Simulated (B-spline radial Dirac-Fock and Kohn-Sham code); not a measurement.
Cf⁴⁺ ([Rn] 5f8), inside a Watson sphere of charge −4 and radius 2.7 Å that stands in for a crystal. Method: independent-particle Coulomb rates on relativistic LDA orbitals, configuration-average energies from Dirac–Fock (computed with a B-spline radial atomic code). Widths ruled by Coster–Kronig decay come out up to twice the measured ones in this model.

Predict the main features of the following plot. Auger and Coster–Kronig groups that fill an N5 (4d5/2) hole, broadened by 6.0 eV full width. Kinetic energies count from the vacuum level; very weak lines are left out.

The strongest group is N5-N7O5 at 228.9 eV (22 % of the non-radiative width), followed by N5-N7O2 at 9.136 eV (15 %), N5-N7O4 at 215.5 eV (13 %), N5-N7O3 at 95.05 eV (13 %). The lines shown span 9.136 eV to 759.2 eV.

Here it is:

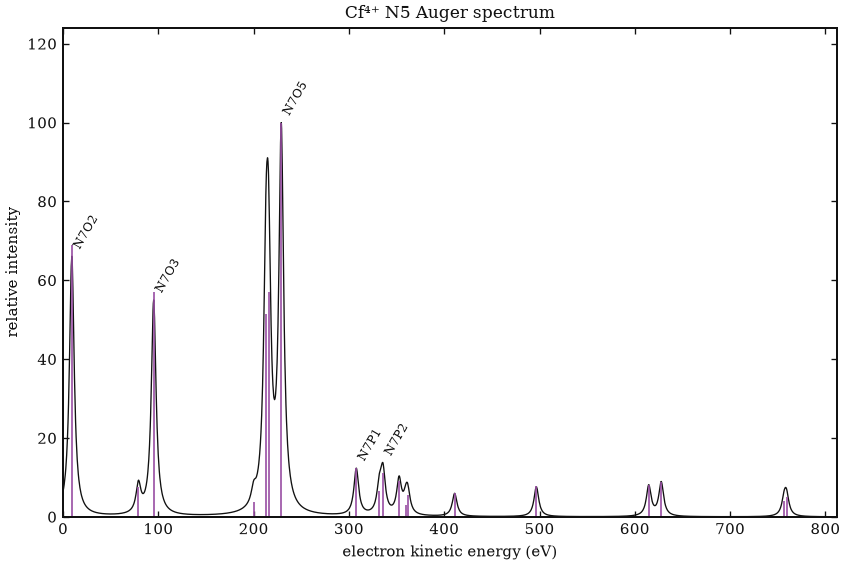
